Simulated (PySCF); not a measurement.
Input file:

```
mol = gto.M(atom='''
Pb     0.00000    -0.00000    -0.82015
C      1.63640    -0.00000     0.76931
N      2.56248    -0.00000     1.47427
C     -1.63640     0.00000     0.76931
N     -2.56248     0.00000     1.47427''',
    basis={'Pb': 'def2-SVP', 'C': 'def2-SVP', 'N': 'def2-SVP'},
    ecp={'Pb': 'def2-SVP'},
    charge=0, spin=0)
mf = dft.RKS(mol, xc='PBE0')
mf.grids.atom_grid = (75, 302)  # f atoms: at least (60, 302), unpruned
mf = mf.density_fit()  # Pb def2-universal-JKFIT, C def2-universal-JKFIT, N def2-universal-JKFIT
mf.conv_tol = 1e-09; mf.max_cycle = 55
mf.kernel(dm0)
```

Run with:

```sh
OMP_NUM_THREADS=2 python run.py
```

Core potentials replace the inner electrons of Pb.

Theory: PySCF, RKS PBE0, Pb def2-SVP with ECP60, C def2-SVP, N def2-SVP; non-relativistic Hamiltonian with scalar-relativistic core potentials where named; density fitting.

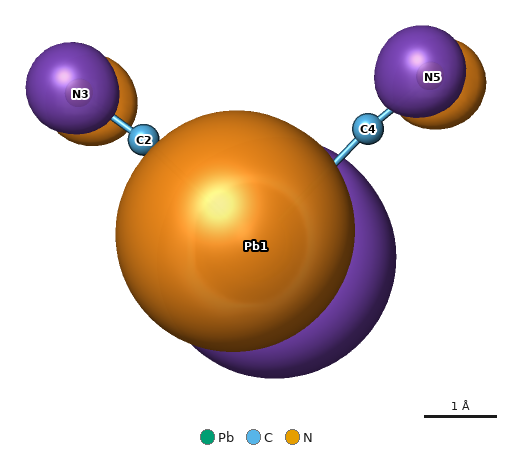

C₂N₂Pb. The LUMO at ±0.08 Å⁻³ᐟ² (orange and purple are the two phases), seen at a tilt.

What is the character of this orbital?

By Hirshfeld shares it lies mainly on Pb1 (about 80 %); it changes sign across the molecular plane (π type). Its energy is −4.17 eV.

Time and hardware: the PySCF run behind this (5 atoms in its input) took 6.1 s of wall time on 2 threads of Arm Neoverse V1. The host was shared with other jobs.
